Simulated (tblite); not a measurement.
Geometry relaxation, with input and output: C3H7NSi2 (part 1 of 4)

System: C3H7NSi2.
Method: GFN2-xTB geometry optimisation, gas phase (tblite 0.8.0).

It belongs to a series of runs on one base structure; here: H on Si replaced by CH=NH.

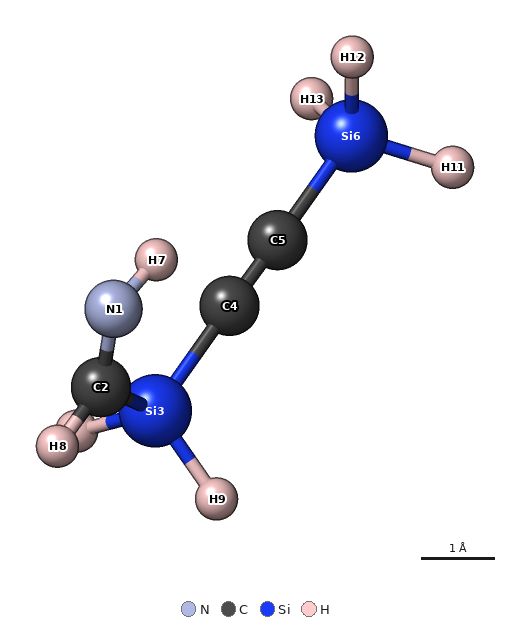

*The structure as given in the input (ball-and-stick view, seen at a tilt; atoms are numbered from 1 in the order of the input).*

The input:
```
{"job": {"kind": "relax", "xc": "GFN2-xTB", "basis": "xTB"}, "charge": 0, "multiplicity": 1}
N     -2.520600     0.923000    -1.031700
C     -2.798200     0.044500    -0.134500
Si    -1.495900    -0.874700     0.904300
C      0.250100    -0.346300     0.459100
C      1.371800    -0.024200     0.197300
Si     3.118000     0.488200    -0.240200
H     -1.516100     1.084800    -1.135800
H     -3.836100    -0.217300     0.089000
H     -1.733900    -0.624000     2.349300
H     -1.644200    -2.339300     0.703000
H      3.799500     1.049500     0.955400
H      3.106300     1.517100    -1.303900
H      3.894800    -0.680700    -0.707700
```

The first line tells a small driver script what to run in tblite; the rest is the geometry in Å.

Command:
```bash
OMP_NUM_THREADS=1 python <driver script> task.json out
```

Output:
```
step      E/eV     max force
  0    -442.00707    2.261
  1    -441.96836    4.112
  2    -442.08503    0.841
  3    -442.10052    0.769
  4    -442.11945    0.554
  5    -442.13091    0.211
  6    -442.13492    0.197
  7    -442.13938    0.198
  8    -442.14308    0.182
  9    -442.14728    0.146
 10    -442.14993    0.124
 11    -442.15170    0.110
 12    -442.15312    0.139
 13    -442.15445    0.145
 14    -442.15527    0.081
 15    -442.15555    0.026
 16    -442.15564    0.023
 17    -442.15574    0.030
 18    -442.15584    0.032
 19    -442.15593    0.028
 20    -442.15603    0.029
 21    -442.15614    0.026
 22    -442.15626    0.033
 23    -442.15636    0.026
 24    -442.15644    0.025
 25    -442.15655    0.032
 26    -442.15675    0.046
 27    -442.15706    0.057
 28    -442.15745    0.065
 29    -442.15782    0.056
 30    -442.15812    0.050
 31    -442.15839    0.055
 32    -442.15868    0.046
 33    -442.15900    0.053
 34    -442.15938    0.060
 35    -442.15990    0.066
 36    -442.16055    0.081
 37    -442.16107    0.060
 38    -442.16130    0.026
 39    -442.16136    0.022
 40    -442.16142    0.024
 41    -442.16152    0.036
 42    -442.16167    0.041
 43    -442.16183    0.039
 44    -442.16194    0.042
 45    -442.16203    0.035
 46    -442.16214    0.033
 47    -442.16225    0.033
 48    -442.16234    0.024
 49    -442.16240    0.029
 50    -442.16247    0.027
 51    -442.16258    0.037
 52    -442.16271    0.042
 53    -442.16280    0.027
 54    -442.16284    0.014
 55    -442.16286    0.014
 56    -442.16289    0.018
 57    -442.16292    0.020
 58    -442.16295    0.016
 59    -442.16296    0.008
```

Trajectory as extended XYZ (Å, eV, eV/Å), 60 frames, from step=0 to step=59:
```
13
Properties=species:S:1:pos:R:3:forces:R:3 step=0 energy=-442.00707
N    -2.5206    0.9230   -1.0317   -0.8070  -1.1310   1.1490
C    -2.7982    0.0445   -0.1345    0.9410   0.9140  -0.8320
Si   -1.4959   -0.8747    0.9043    0.4690  -0.4680   0.5090
C     0.2501   -0.3463    0.4591   -2.1400  -0.5690   0.4570
C     1.3718   -0.0242    0.1973    1.9570   0.5970  -0.5180
Si    3.1180    0.4882   -0.2402    0.1560   0.0620   0.0960
H    -1.5161    1.0848   -1.1358   -0.1280   0.0050  -0.0420
H    -3.8361   -0.2173    0.0890    0.1110   0.3870  -0.4370
H    -1.7339   -0.6240    2.3493    0.0500   0.1090  -0.3090
H    -1.6442   -2.3393    0.7030    0.0520   0.3060  -0.1170
H     3.7995    1.0495    0.9554   -0.2770  -0.1420  -0.2140
H     3.1063    1.5171   -1.3039   -0.1360  -0.1940   0.1820
H     3.8948   -0.6807   -0.7077   -0.2480   0.1220   0.0780
13
Properties=species:S:1:pos:R:3:forces:R:3 step=1 energy=-441.96836
N    -2.5321    0.9068   -1.0153    0.3700   0.9000  -0.8930
C    -2.7848    0.0575   -0.1464   -0.0030  -1.1920   1.2980
Si   -1.4892   -0.8814    0.9116   -0.1870  -0.4370   0.4400
C     0.2195   -0.3544    0.4657    3.8110   1.1270  -0.9260
C     1.3997   -0.0156    0.1899   -3.8740  -1.0800   0.8590
Si    3.1202    0.4891   -0.2388    0.5250   0.1650  -0.0660
H    -1.5179    1.0848   -1.1364   -0.5680  -0.0100  -0.0520
H    -3.8345   -0.2118    0.0828    0.3910   0.4060  -0.4370
H    -1.7331   -0.6224    2.3449    0.0230   0.1160  -0.1720
H    -1.6435   -2.3350    0.7013    0.0310   0.1670  -0.1200
H     3.7956    1.0474    0.9524   -0.2070  -0.0930  -0.1200
H     3.1044    1.5143   -1.3013   -0.1170  -0.1430   0.1340
H     3.8912   -0.6789   -0.7066   -0.1960   0.0750   0.0560
13
Properties=species:S:1:pos:R:3:forces:R:3 step=2 energy=-442.08503
N    -2.5316    0.9100   -1.0184    0.0980   0.2710  -0.2560
C    -2.7826    0.0520   -0.1400    0.1790  -0.5380   0.6210
Si   -1.4893   -0.8852    0.9156    0.2360  -0.2250   0.2460
C     0.2388   -0.3486    0.4608    0.0680   0.0360  -0.0310
C     1.3796   -0.0211    0.1942   -0.0740   0.0130  -0.0350
Si    3.1239    0.4903   -0.2390    0.0100   0.0110   0.0360
H    -1.5218    1.0848   -1.1368   -0.4010   0.0200  -0.0700
H    -3.8318   -0.2083    0.0790    0.3040   0.3440  -0.3740
H    -1.7329   -0.6214    2.3431    0.0200   0.1220  -0.0960
H    -1.6431   -2.3332    0.7003    0.0320   0.0910  -0.1230
H     3.7936    1.0465    0.9511   -0.1790  -0.0700  -0.0700
H     3.1034    1.5130   -1.3000   -0.1170  -0.1160   0.1070
H     3.8894   -0.6782   -0.7061   -0.1760   0.0430   0.0450
13
Properties=species:S:1:pos:R:3:forces:R:3 step=3 energy=-442.10052
N    -2.5309    0.9133   -1.0214   -0.2790  -0.4960   0.5170
C    -2.7787    0.0441   -0.1306    0.4090   0.2820  -0.2310
Si   -1.4851   -0.8896    0.9203    0.2270  -0.1400   0.1600
C     0.2390   -0.3482    0.4605    0.0490   0.0200  -0.0160
C     1.3791   -0.0207    0.1934   -0.0180   0.0270  -0.0430
Si    3.1245    0.4906   -0.2383   -0.0600  -0.0130   0.0220
H    -1.5286    1.0851   -1.1380   -0.1240   0.0700  -0.1010
H    -3.8267   -0.2022    0.0724    0.1570   0.2390  -0.2660
H    -1.7325   -0.6193    2.3411    0.0150   0.1230  -0.0120
H    -1.6425   -2.3313    0.6981    0.0310   0.0070  -0.1220
H     3.7903    1.0452    0.9497   -0.1450  -0.0450  -0.0150
H     3.1013    1.5108   -1.2981   -0.1130  -0.0840   0.0750
H     3.8863   -0.6773   -0.7053   -0.1500   0.0110   0.0330
13
Properties=species:S:1:pos:R:3:forces:R:3 step=4 energy=-442.11945
N    -2.5355    0.9078   -1.0154   -0.1300  -0.3010   0.3190
C    -2.7667    0.0408   -0.1248    0.2250   0.1530  -0.1260
Si   -1.4768   -0.8973    0.9288    0.2010   0.0270  -0.0120
C     0.2415   -0.3470    0.4594   -0.4080  -0.1360   0.1150
C     1.3764   -0.0203    0.1922    0.5020   0.1730  -0.1580
Si    3.1250    0.4910   -0.2373   -0.2070  -0.0630   0.0100
H    -1.5381    1.0865   -1.1410   -0.0140   0.1150  -0.1340
H    -3.8185   -0.1913    0.0603    0.0890   0.1050  -0.1200
H    -1.7318   -0.6149    2.3383    0.0070   0.1240   0.1200
H    -1.6413   -2.3287    0.6937    0.0290  -0.1250  -0.1190
H     3.7841    1.0428    0.9476   -0.0870  -0.0020   0.0780
H     3.0971    1.5069   -1.2945   -0.1040  -0.0220   0.0140
H     3.8801   -0.6760   -0.7037   -0.1030  -0.0480   0.0110
13
Properties=species:S:1:pos:R:3:forces:R:3 step=5 energy=-442.13091
N    -2.5396    0.9016   -1.0083    0.0560  -0.0550   0.0670
C    -2.7542    0.0371   -0.1185    0.0340   0.0180  -0.0150
Si   -1.4669   -0.9032    0.9356    0.0770   0.0700  -0.0620
C     0.2414   -0.3470    0.4594   -0.0210  -0.0410   0.0400
C     1.3782   -0.0182    0.1895    0.1170   0.0570  -0.0580
Si    3.1221    0.4903   -0.2364   -0.1600  -0.0500  -0.0060
H    -1.5469    1.0899   -1.1460    0.0480   0.1410  -0.1490
H    -3.8097   -0.1803    0.0483    0.0220  -0.0350   0.0340
H    -1.7310   -0.6089    2.3384    0.0130   0.1080   0.1680
H    -1.6398   -2.3291    0.6878    0.0360  -0.1680  -0.1020
H     3.7774    1.0409    0.9474   -0.0560   0.0190   0.1220
H     3.0916    1.5034   -1.2913   -0.0960   0.0270  -0.0350
H     3.8731   -0.6759   -0.7022   -0.0690  -0.0900  -0.0050
13
Properties=species:S:1:pos:R:3:forces:R:3 step=6 energy=-442.13492
N    -2.5399    0.8989   -1.0052    0.1050   0.0560  -0.0480
C    -2.7492    0.0355   -0.1158   -0.0150  -0.0280   0.0240
Si   -1.4622   -0.9044    0.9372    0.0060   0.0180  -0.0130
C     0.2426   -0.3472    0.4597    0.0710  -0.0170   0.0210
C     1.3792   -0.0170    0.1879   -0.0270   0.0110  -0.0190
Si    3.1186    0.4893   -0.2362   -0.0520  -0.0130  -0.0070
H    -1.5495    1.0935   -1.1503    0.0590   0.1310  -0.1350
H    -3.8060   -0.1769    0.0444    0.0020  -0.0820   0.0860
H    -1.7305   -0.6049    2.3411    0.0290   0.0860   0.1160
H    -1.6386   -2.3319    0.6839    0.0470  -0.1130  -0.0800
H     3.7739    1.0405    0.9494   -0.0660   0.0080   0.0970
H     3.0880    1.5025   -1.2907   -0.0920   0.0300  -0.0380
H     3.8693   -0.6774   -0.7018   -0.0670  -0.0870  -0.0040
13
Properties=species:S:1:pos:R:3:forces:R:3 step=7 energy=-442.13938
N    -2.5381    0.8969   -1.0024    0.1060   0.1190  -0.1180
C    -2.7438    0.0338   -0.1131   -0.0250  -0.0230   0.0120
Si   -1.4570   -0.9056    0.9391   -0.0690  -0.0630   0.0650
C     0.2449   -0.3481    0.4607    0.0960  -0.0110   0.0150
C     1.3799   -0.0153    0.1857   -0.1380  -0.0270   0.0150
Si    3.1141    0.4881   -0.2361    0.0950   0.0390  -0.0090
H    -1.5510    1.1003   -1.1581    0.0570   0.0960  -0.0950
H    -3.8020   -0.1751    0.0422    0.0030  -0.1090   0.1190
H    -1.7292   -0.5987    2.3464    0.0520   0.0470   0.0190
H    -1.6362   -2.3372    0.6780    0.0620  -0.0110  -0.0450
H     3.7685    1.0401    0.9535   -0.0840  -0.0130   0.0470
H     3.0819    1.5021   -1.2909   -0.0820   0.0200  -0.0270
H     3.8636   -0.6809   -0.7013   -0.0710  -0.0660   0.0020
13
Properties=species:S:1:pos:R:3:forces:R:3 step=8 energy=-442.14308
N    -2.5350    0.8966   -1.0015    0.0670   0.1180  -0.1220
C    -2.7397    0.0330   -0.1118   -0.0010   0.0070  -0.0200
Si   -1.4540   -0.9075    0.9415   -0.0990  -0.0990   0.0990
C     0.2469   -0.3495    0.4622    0.0550  -0.0220   0.0250
C     1.3797   -0.0139    0.1837   -0.1500  -0.0370   0.0250
Si    3.1118    0.4877   -0.2362    0.1550   0.0630  -0.0110
H    -1.5506    1.1079   -1.1663    0.0410   0.0510  -0.0450
H    -3.7988   -0.1760    0.0430    0.0290  -0.1000   0.1140
H    -1.7271   -0.5926    2.3514    0.0650   0.0130  -0.0550
H    -1.6330   -2.3420    0.6722    0.0680   0.0650  -0.0120
H     3.7625    1.0396    0.9580   -0.0900  -0.0260   0.0090
H     3.0753    1.5023   -1.2917   -0.0680   0.0070  -0.0130
H     3.8576   -0.6852   -0.7009   -0.0710  -0.0410   0.0080
13
Properties=species:S:1:pos:R:3:forces:R:3 step=9 energy=-442.14728
N    -2.5302    0.8977   -1.0019    0.0010   0.0750  -0.0850
C    -2.7346    0.0332   -0.1116    0.0430   0.0450  -0.0560
Si   -1.4522   -0.9111    0.9458   -0.0900  -0.0820   0.0800
C     0.2488   -0.3523    0.4652   -0.0110  -0.0400   0.0410
C     1.3783   -0.0124    0.1814   -0.0990  -0.0300   0.0230
Si    3.1113    0.4883   -0.2366    0.1210   0.0550  -0.0100
H    -1.5488    1.1184   -1.1774    0.0110  -0.0100   0.0190
H    -3.7944   -0.1794    0.0466    0.0800  -0.0610   0.0780
H    -1.7232   -0.5849    2.3567    0.0670  -0.0240  -0.1090
H    -1.6276   -2.3470    0.6649    0.0640   0.1190   0.0230
H     3.7534    1.0387    0.9640   -0.0800  -0.0300  -0.0190
H     3.0658    1.5029   -1.2930   -0.0440  -0.0050   0.0020
H     3.8489   -0.6914   -0.7004   -0.0630  -0.0110   0.0130
13
Properties=species:S:1:pos:R:3:forces:R:3 step=10 energy=-442.14993
N    -2.5269    0.8997   -1.0036   -0.0410   0.0280  -0.0400
C    -2.7305    0.0343   -0.1128    0.0660   0.0550  -0.0620
Si   -1.4526   -0.9145    0.9496   -0.0440  -0.0190   0.0160
C     0.2493   -0.3552    0.4681   -0.0390  -0.0470   0.0470
C     1.3765   -0.0117    0.1801   -0.0350  -0.0160   0.0160
Si    3.1125    0.4894   -0.2371    0.0160   0.0200  -0.0060
H    -1.5471    1.1252   -1.1844   -0.0060  -0.0420   0.0530
H    -3.7900   -0.1830    0.0507    0.1110  -0.0220   0.0380
H    -1.7194   -0.5803    2.3586    0.0540  -0.0390  -0.1000
H    -1.6229   -2.3485    0.6604    0.0500   0.1070   0.0380
H     3.7461    1.0376    0.9679   -0.0590  -0.0220  -0.0190
H     3.0587    1.5033   -1.2940   -0.0240  -0.0080   0.0070
H     3.8420   -0.6959   -0.6998   -0.0500   0.0050   0.0130
13
Properties=species:S:1:pos:R:3:forces:R:3 step=11 energy=-442.15170
N    -2.5256    0.9017   -1.0058   -0.0470  -0.0020  -0.0080
C    -2.7269    0.0359   -0.1146    0.0630   0.0430  -0.0460
Si   -1.4537   -0.9168    0.9520    0.0090   0.0490  -0.0510
C     0.2489   -0.3579    0.4707   -0.0330  -0.0410   0.0420
C     1.3746   -0.0116    0.1797    0.0100  -0.0070   0.0100
Si    3.1133    0.4905   -0.2375   -0.0830  -0.0150  -0.0030
H    -1.5461    1.1285   -1.1877   -0.0100  -0.0470   0.0560
H    -3.7851   -0.1857    0.0540    0.1100   0.0030   0.0100
H    -1.7161   -0.5782    2.3580    0.0350  -0.0380  -0.0560
H    -1.6190   -2.3474    0.6585    0.0320   0.0590   0.0370
H     3.7405    1.0365    0.9700   -0.0370  -0.0110  -0.0070
H     3.0539    1.5035   -1.2946   -0.0120  -0.0040   0.0050
H     3.8369   -0.6986   -0.6992   -0.0370   0.0100   0.0100
13
Properties=species:S:1:pos:R:3:forces:R:3 step=12 energy=-442.15312
N    -2.5254    0.9036   -1.0080   -0.0280  -0.0130   0.0060
C    -2.7231    0.0376   -0.1164    0.0440   0.0220  -0.0210
Si   -1.4544   -0.9175    0.9528    0.0470   0.0920  -0.0920
C     0.2485   -0.3605    0.4734   -0.0090  -0.0280   0.0300
C     1.3728   -0.0119    0.1797    0.0310  -0.0020   0.0070
Si    3.1125    0.4910   -0.2378   -0.1350  -0.0350   0.0000
H    -1.5458    1.1298   -1.1887   -0.0050  -0.0340   0.0410
H    -3.7793   -0.1876    0.0567    0.0810   0.0130  -0.0050
H    -1.7129   -0.5776    2.3561    0.0150  -0.0290  -0.0080
H    -1.6155   -2.3452    0.6580    0.0150   0.0070   0.0290
H     3.7356    1.0355    0.9712   -0.0230  -0.0020   0.0030
H     3.0502    1.5035   -1.2948   -0.0050   0.0000   0.0020
H     3.8324   -0.7002   -0.6985   -0.0280   0.0100   0.0070
13
Properties=species:S:1:pos:R:3:forces:R:3 step=13 energy=-442.15445
N    -2.5256    0.9055   -1.0103    0.0040  -0.0110   0.0080
C    -2.7185    0.0394   -0.1184    0.0140   0.0010   0.0030
Si   -1.4543   -0.9167    0.9521    0.0620   0.0930  -0.0920
C     0.2484   -0.3635    0.4766    0.0200  -0.0090   0.0120
C     1.3710   -0.0125    0.1801    0.0330  -0.0020   0.0070
Si    3.1094    0.4910   -0.2382   -0.1270  -0.0350   0.0030
H    -1.5456    1.1305   -1.1890    0.0060  -0.0120   0.0150
H    -3.7719   -0.1892    0.0591    0.0300   0.0130  -0.0110
H    -1.7094   -0.5776    2.3540   -0.0030  -0.0190   0.0280
H    -1.6117   -2.3427    0.6580    0.0000  -0.0310   0.0200
H     3.7302    1.0343    0.9724   -0.0170   0.0010   0.0020
H     3.0464    1.5034   -1.2949   -0.0020   0.0010   0.0010
H     3.8272   -0.7016   -0.6977   -0.0210   0.0100   0.0030
13
Properties=species:S:1:pos:R:3:forces:R:3 step=14 energy=-442.15527
N    -2.5256    0.9067   -1.0118    0.0260  -0.0020   0.0020
C    -2.7148    0.0407   -0.1196   -0.0090  -0.0080   0.0130
Si   -1.4530   -0.9148    0.9503    0.0430   0.0490  -0.0480
C     0.2489   -0.3657    0.4789    0.0320   0.0050  -0.0010
C     1.3700   -0.0129    0.1805    0.0220  -0.0050   0.0080
Si    3.1052    0.4905   -0.2384   -0.0630  -0.0160   0.0010
H    -1.5455    1.1310   -1.1892    0.0170   0.0060  -0.0050
H    -3.7661   -0.1900    0.0606   -0.0130   0.0080  -0.0100
H    -1.7069   -0.5777    2.3529   -0.0090  -0.0150   0.0280
H    -1.6090   -2.3415    0.6583   -0.0060  -0.0310   0.0160
H     3.7258    1.0335    0.9732   -0.0190  -0.0010  -0.0070
H     3.0435    1.5033   -1.2950   -0.0030  -0.0010   0.0020
H     3.8230   -0.7025   -0.6971   -0.0190   0.0110   0.0010
13
Properties=species:S:1:pos:R:3:forces:R:3 step=15 energy=-442.15555
N    -2.5251    0.9069   -1.0122    0.0250   0.0030  -0.0020
C    -2.7137    0.0410   -0.1198   -0.0110  -0.0040   0.0080
Si   -1.4518   -0.9134    0.9490    0.0170   0.0070  -0.0070
C     0.2497   -0.3663    0.4797    0.0220   0.0050  -0.0020
C     1.3700   -0.0131    0.1807    0.0120  -0.0060   0.0080
Si    3.1028    0.4901   -0.2384   -0.0080   0.0030  -0.0040
H    -1.5451    1.1313   -1.1895    0.0200   0.0090  -0.0090
H    -3.7645   -0.1901    0.0608   -0.0240   0.0060  -0.0090
H    -1.7062   -0.5780    2.3531   -0.0060  -0.0170   0.0090
H    -1.6082   -2.3416    0.6586   -0.0050  -0.0110   0.0170
H     3.7239    1.0332    0.9734   -0.0210  -0.0030  -0.0120
H     3.0425    1.5032   -1.2949   -0.0040  -0.0030   0.0030
H     3.8212   -0.7026   -0.6968   -0.0180   0.0090   0.0000
13
Properties=species:S:1:pos:R:3:forces:R:3 step=16 energy=-442.15564
N    -2.5245    0.9069   -1.0121    0.0190   0.0030  -0.0020
C    -2.7137    0.0410   -0.1197   -0.0060   0.0010   0.0020
Si   -1.4511   -0.9129    0.9485    0.0020  -0.0110   0.0100
C     0.2503   -0.3664    0.4798    0.0090   0.0020   0.0000
C     1.3704   -0.0133    0.1809    0.0080  -0.0060   0.0080
Si    3.1020    0.4900   -0.2385    0.0140   0.0100  -0.0070
H    -1.5446    1.1316   -1.1897    0.0190   0.0060  -0.0050
H    -3.7646   -0.1899    0.0606   -0.0180   0.0070  -0.0090
H    -1.7063   -0.5784    2.3534   -0.0030  -0.0180  -0.0030
H    -1.6081   -2.3420    0.6590   -0.0020   0.0020   0.0180
H     3.7232    1.0331    0.9732   -0.0200  -0.0020  -0.0110
H     3.0422    1.5032   -1.2948   -0.0050  -0.0010   0.0010
H     3.8205   -0.7024   -0.6968   -0.0160   0.0060  -0.0020
13
Properties=species:S:1:pos:R:3:forces:R:3 step=17 energy=-442.15574
N    -2.5236    0.9069   -1.0121    0.0110   0.0010   0.0000
C    -2.7138    0.0411   -0.1197    0.0010   0.0050  -0.0040
Si   -1.4505   -0.9126    0.9482   -0.0110  -0.0200   0.0190
C     0.2509   -0.3663    0.4799   -0.0040  -0.0010   0.0030
C     1.3710   -0.0135    0.1812    0.0040  -0.0050   0.0060
Si    3.1016    0.4901   -0.2387    0.0240   0.0130  -0.0090
H    -1.5438    1.1320   -1.1900    0.0150   0.0000   0.0010
H    -3.7652   -0.1897    0.0603   -0.0070   0.0100  -0.0120
H    -1.7064   -0.5791    2.3536    0.0000  -0.0170  -0.0100
H    -1.6081   -2.3423    0.6597    0.0000   0.0100   0.0170
H     3.7221    1.0330    0.9728   -0.0150   0.0020  -0.0040
H     3.0418    1.5031   -1.2948   -0.0060   0.0030  -0.0030
H     3.8196   -0.7022   -0.6968   -0.0110   0.0000  -0.0050
13
Properties=species:S:1:pos:R:3:forces:R:3 step=18 energy=-442.15584
N    -2.5224    0.9070   -1.0122    0.0040  -0.0010   0.0020
C    -2.7139    0.0414   -0.1198    0.0090   0.0060  -0.0070
Si   -1.4500   -0.9126    0.9481   -0.0190  -0.0190   0.0180
C     0.2515   -0.3664    0.4802   -0.0140  -0.0040   0.0050
C     1.3717   -0.0139    0.1817    0.0000  -0.0040   0.0040
Si    3.1014    0.4904   -0.2391    0.0210   0.0110  -0.0090
H    -1.5425    1.1323   -1.1903    0.0090  -0.0060   0.0070
H    -3.7657   -0.1892    0.0597    0.0050   0.0140  -0.0140
H    -1.7064   -0.5803    2.3537    0.0000  -0.0140  -0.0080
H    -1.6081   -2.3424    0.6609    0.0010   0.0080   0.0140
H     3.7205    1.0329    0.9724   -0.0070   0.0080   0.0060
H     3.0412    1.5031   -1.2948   -0.0060   0.0090  -0.0100
H     3.8182   -0.7019   -0.6969   -0.0030  -0.0080  -0.0090
```

The GFN2-xTB geometry optimisation behind this (13 atoms in its input) took 0.57 s (wall time) on one thread of Arm Neoverse N1, with a peak memory of 0.18 GiB. The host was shared with other jobs.
